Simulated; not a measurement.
Consider GaAs.

Input

```
crystal:
  lattice:
    - [0.0, 2.81943375, 2.8406325]
    - [2.81943375, 0.0, 2.8406325]
    - [2.81943375, 2.81943375, 0.0]
  atoms:
    - { symbol: Ga, position: [0.0, 0.0, 0.0] }
    - { symbol: As, position: [0.25, 0.25, 0.25] }
scf:
  occupations: { method: gaussian, width: 0.01 }
  n_extra_bands: 8
output:
  eigenvalues: true
  eigenstates:
    kpoints: [[0, 0, 0], [0.5, 0.5, 0.5], [0.5, 0.5, 0]]
    e_range: [-5, 5]
  write_density: true
  write_potential: true
  elf: true
  volumetric_format: npy
hamiltonian:
  xc: lda
  pseudopotentials: { kind: paw_fr }
kpoints:
  mp_grid: { grid: [8, 8, 8] }
magnetization:
  noncollinear: true
  spin_orbit: true
```

Command:

```sh
dft run input.yaml --threads 4 --pin off --max-ram 6144MiB --backend cpu --events-out ev --progress --plain --runs-dir out
```

Below, planes, directions and counts refer to the conventional cell (a = 3.99 Å, b = 3.99 Å, c = 5.68 Å, α = 90.00°, β = 90.00°, γ = 90.00°).

Space group I-4m2; a generated structure, not necessarily the stable one.

Level of theory: DFT LDA, spin-orbit coupling, plane waves, PAW.

**Predict the valence pseudo-density and electron localisation function between the atoms.**

Ga–As (2.45 Å): the density is about 0.49 e/Å³ at the midpoint; the ELF peaks at about 0.75 between the atoms: localised, covalent bonding.

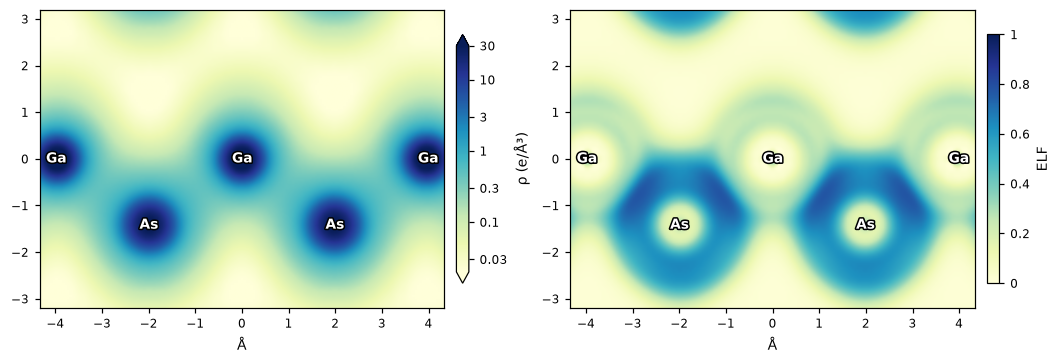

Computed valence pseudo-density and electron localisation function on the (100) plane of the conventional cell, in this order. 

In a PAW calculation such maps are meaningful between the atoms, not at the nuclei.

The LDA single point with spin-orbit coupling behind this (2 atoms in its input) took 12 s (wall time) on 4 threads of AMD EPYC 7R43 (Zen 3), with a peak memory of 0.65 GiB. The host was shared with other jobs. The program was a development build.
